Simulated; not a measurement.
```yaml
atoms:
  - { symbol: C, position_ang: [0.1859, -0.4366, -0.3919] }
  - { symbol: B, position_ang: [-0.3949, -0.2620, 1.0730] }
  - { symbol: B, position_ang: [0.5917, -1.3835, 0.8132] }
  - { symbol: O, position_ang: [0.2601, -0.1092, -1.5238] }
```

Geometry: B3LYP-D3(BJ)/def2-SVP.

All numbers below come from isolated molecule in a Gaussian basis; Kohn-Sham density functional theory, functional PBE0.

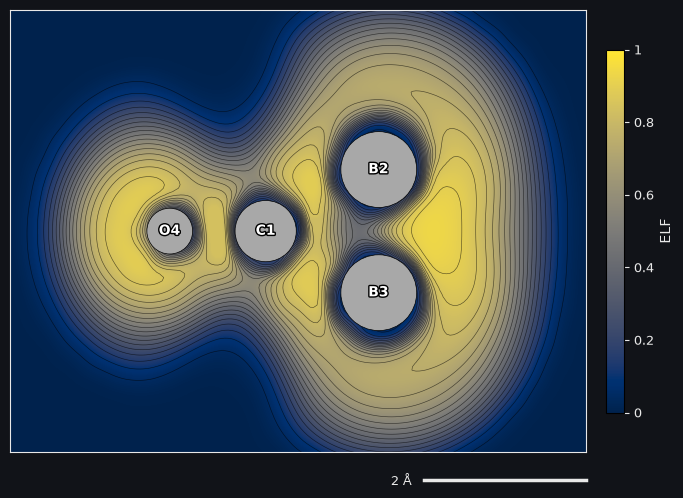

CB2O. Electron localisation function on the molecular plane. Grey discs cover the atomic cores.

### What does the map show?

Atoms in the plane: C, B and O.
C–O (1.18 Å): the ELF peaks at about 0.85 between the atoms (a short, multiple covalent bond).
B–B (1.52 Å): the ELF reaches about 0.55 near the midpoint.
C–B (1.59 Å): the ELF peaks at about 0.85 between the atoms (a shared electron pair).
The ELF also peaks beside O4, away from the bonds: lone-pair regions.

Run time: the run behind this (4 atoms in its input) took 8.8 s (wall time) on one thread of AMD EPYC (Zen 3). Command: `dft run input.yaml --threads 1 --pin off --max-ram 2610MiB --events-out events.jsonl --progress --plain --runs-dir runs`. The host was shared with other jobs. The program was a development build.
